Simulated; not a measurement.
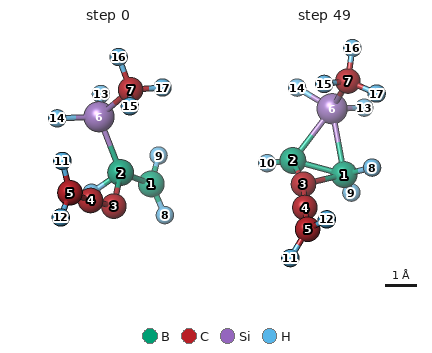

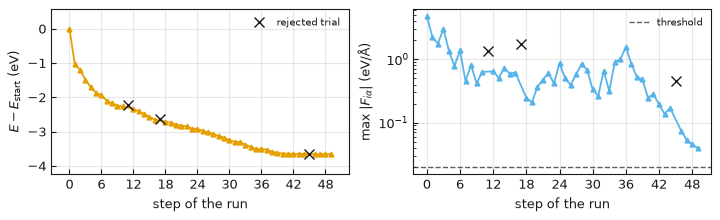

First and last geometry of a relaxation of C$_{4}$H$_{10}$B$_{2}$Si, with the history of the run. The picture is a ball-and-stick view, seen from a free direction.

The run was meant to prepare an end point of a later path (hydrogen shift) calculation, from a guessed geometry; whether the relaxed structure still is that end point isn't judged here.

Computed with UKS PBE-D4/STO-3G.

Input file:
```yaml
crystal:
  periodic: [false, false, false]
  atoms:
    - { symbol: B, position_ang: [1.5091, -0.9499, 2.1415] }
    - { symbol: B, position_ang: [0.8689, -0.4217, 0.656] }
    - { symbol: C, position_ang: [0.753, -1.4546, -0.5303] }
    - { symbol: C, position_ang: [0.3312, -1.1283, -1.6697] }
    - { symbol: C, position_ang: [-0.2712, -0.8257, -2.8295] }
    - { symbol: Si, position_ang: [0.1278, 1.3922, 0.4979] }
    - { symbol: C, position_ang: [-1.7056, 1.2831, 0.6124] }
    - { symbol: H, position_ang: [1.9027, -1.9888, 2.2659] }
    - { symbol: H, position_ang: [1.4802, -0.1355, 3.0822] }
    - { symbol: H, position_ang: [1.80028, -0.41594, -0.05209] }
    - { symbol: H, position_ang: [-0.8449, 0.101, -2.8866] }
    - { symbol: H, position_ang: [-0.1321, -1.4627, -3.6488] }
    - { symbol: H, position_ang: [0.5941, 2.252, 1.5678] }
    - { symbol: H, position_ang: [0.4837, 1.962, -0.7821] }
    - { symbol: H, position_ang: [-2.1196, 0.6284, -0.2098] }
    - { symbol: H, position_ang: [-2.1535, 2.3346, 0.5368] }
    - { symbol: H, position_ang: [-2.0118, 0.8703, 1.5842] }
magnetization:
  spin_polarized: true
basis:
  gaussian: { orbitals: STO-3G }
hamiltonian:
  xc: pbe
  dispersion: d4
relax:
  f_tol: 0.02
  max_steps: 50
```

Run as
```bash
dft run input.yaml --threads 1 --pin off --max-ram 2048MiB --backend cpu --events-out ev --progress --plain --runs-dir out
```

**What do the curves and the structures tell?**

The relaxation stopped without meeting its thresholds, so the last structure isn't shown to be converged. It used up its limit of 50 steps. H11 moves most after the best rigid fit: 3.19 Å. By element the largest moves are H 3.19 Å, B 1.49 Å, C 1.39 Å, Si 0.89 Å. Some distances before and after: B1–C3 2.822 → 1.792 Å, B1–Si6 3.177 → 2.212 Å, B2–Si6 1.966 → 2.150 Å, B2–C3 1.577 → 1.437 Å. Bond angles that change, for instance: C3–B2–H10 66.8° → 133.8°, B1–B2–Si6 119.9° → 68.5°, B1–B2–C3 118.7° → 68.1°. Over 46 accepted moves (49 points after the start) the energy falls by 3.659 eV. The largest force component goes from 4.8 to 0.039 eV/Å. The line search rejected the trial steps at points 11, 17, 45 of the run, counted from 0. Cost: 2.8 min on 1 thread of Intel(R) Xeon(R) 6975P-C (Granite Rapids) (shared host), peak memory 0.19 GiB.

| step | E − E(0), eV | largest force component, eV/Å | note |
| --- | --- | --- | --- |
| 0 | 0.0000 | 4.8004 |  |
| 1 | -1.0361 | 2.2629 |  |
| 2 | -1.1961 | 1.7721 |  |
| 3 | -1.4914 | 3.0292 |  |
| 4 | -1.7047 | 1.3558 |  |
| 5 | -1.8670 | 0.7835 |  |
| 6 | -1.9370 | 1.3815 |  |
| 7 | -2.0994 | 0.4537 |  |
| 8 | -2.1649 | 0.8113 |  |
| 9 | -2.2431 | 0.4163 |  |
| 10 | -2.2645 | 0.6347 |  |
| 12 | -2.3322 | 0.6450 |  |
| 14 | -2.4821 | 0.7257 |  |
| 16 | -2.6452 | 0.6177 |  |
| 18 | -2.7065 | 0.2479 |  |
| 20 | -2.7923 | 0.3652 |  |
| 22 | -2.8484 | 0.6042 |  |
| 24 | -2.9219 | 0.8673 |  |
| 26 | -3.0238 | 0.3927 |  |
| 28 | -3.1327 | 0.8418 |  |
| 31 | -3.2935 | 0.2630 |  |
| 33 | -3.3822 | 0.3140 |  |
| 35 | -3.5066 | 1.0053 |  |
| 37 | -3.5223 | 0.8547 |  |
| 39 | -3.6185 | 0.4851 |  |
| 41 | -3.6413 | 0.2820 |  |
| 43 | -3.6505 | 0.1368 |  |
| 45 | -3.6407 | 0.4562 | rejected |
| 47 | -3.6579 | 0.0529 |  |
| 49 | -3.6586 | 0.0394 |  |

Limits of the set-up: STO-3G is a minimal basis, so the numbers are rough.
